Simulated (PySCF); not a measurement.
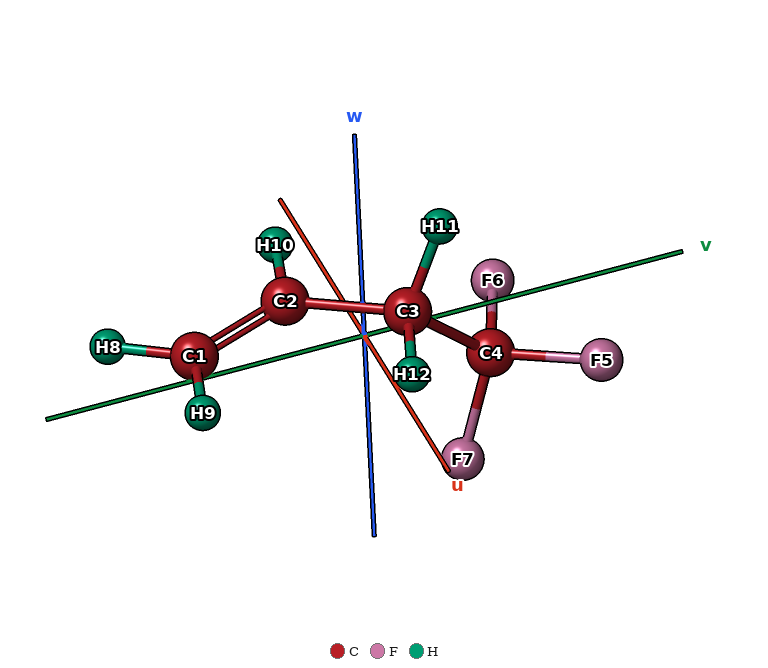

The lines u, v and w are the principal axes of the static dipole polarisability. Computed geometry: GFN2-xTB optimisation. No frequency run is at hand to confirm it as a minimum. Computed with CAM-B3LYP/def2-SVPD (PySCF 2.14.0).

### Along which axis is the molecule most polarisable, and along which least?

Most along v (close to the long direction C1···F5), least along w.

### Give the three principal values.

u 47.2, v 64.6, w 43.3 bohr³; mean 51.7, anisotropy 19.6 bohr³.

Time and hardware: the TDDFT CAM-B3LYP/def2-SVPD run behind this (12 atoms in its input) took 31 s (wall time) on one thread (processor not recorded).
